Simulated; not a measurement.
# Relaxation around Ti on the Li site in LiCl

Ti on the Li site in LiCl, a crystal with space group Fm3̄m: charge state +1, in a supercell of 64 atoms. The atoms were relaxed with PBE+U.

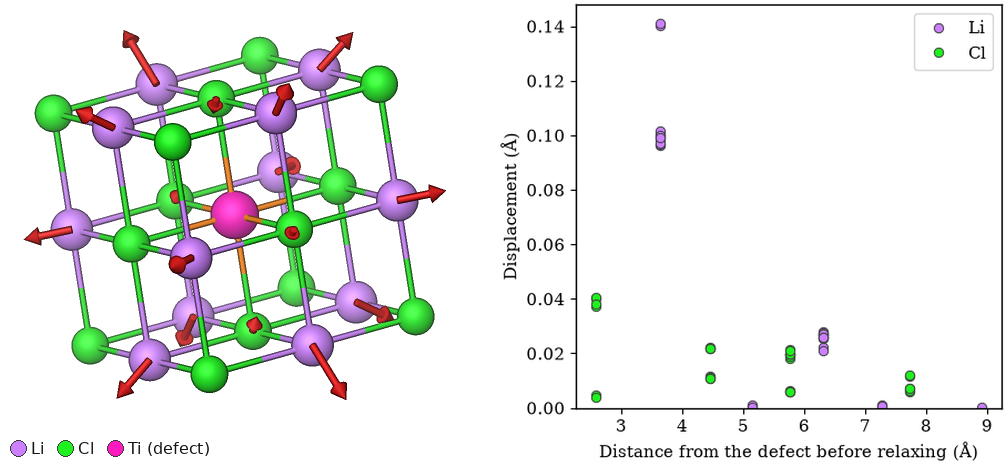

Left: the surroundings of the defect before relaxing, with arrows 11 times as long as the displacements. Right: how far each other atom moves.

The nearest neighbours of the Ti atom are six Cl. Their distance from it shrinks from 2.57 to 2.55 Å on average. The largest displacement of another atom is 0.14 Å; beyond 5.1 Å, half the shortest distance between a defect and its periodic image, no atom moves by more than 0.03 Å.

Cost of the run (relaxation of atoms, PBE+U, spin-polarised, Li31TiCl32, 64 atoms, charge +1, k-mesh 1×1×1, cutoff 420 eV): 87 s of wall time on 4 threads of Arm Neoverse V1, shared host.
